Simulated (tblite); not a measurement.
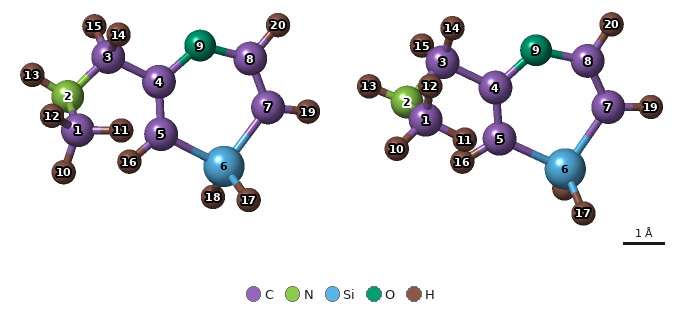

Two geometries of C₆H₁₁NOSi, drawn at one scale. One is the start of a relaxation, the other its converged end. The picture is a ball-and-stick view, seen at a tilt.

Method: GFN2-xTB geometry optimisation, gas phase in tblite 0.8.0. 

Q: Which one is relaxed?

A: The right one is the relaxed one. The largest move after the best rigid fit is that of H12, 1.20 Å. By element the largest moves are H 1.20 Å, C 0.42 Å, O 0.32 Å, Si 0.25 Å, N 0.17 Å. Near-neighbour distances that change, for instance: Si6–C7 1.835 → 1.869 Å, C4–C5 1.301 → 1.335 Å, C1–H11 1.116 → 1.089 Å, N2–H13 1.040 → 1.015 Å. Among the angles between lasting bonds that change: C4–C5–H16 125.5° → 115.4°, O9–C8–H20 116.8° → 108.4°, Si6–C5–H16 114.7° → 122.1°. Groups turn about C1–N2 by about 45°, C3–C4 by about 35°. After 134 geometry steps the energy has fallen by 0.638 eV.

The GFN2-xTB geometry optimisation behind this (20 atoms in its input) took 0.89 s on one thread of Intel Xeon 6975P-C, with a peak memory of 0.18 GiB. The host was shared with other jobs.
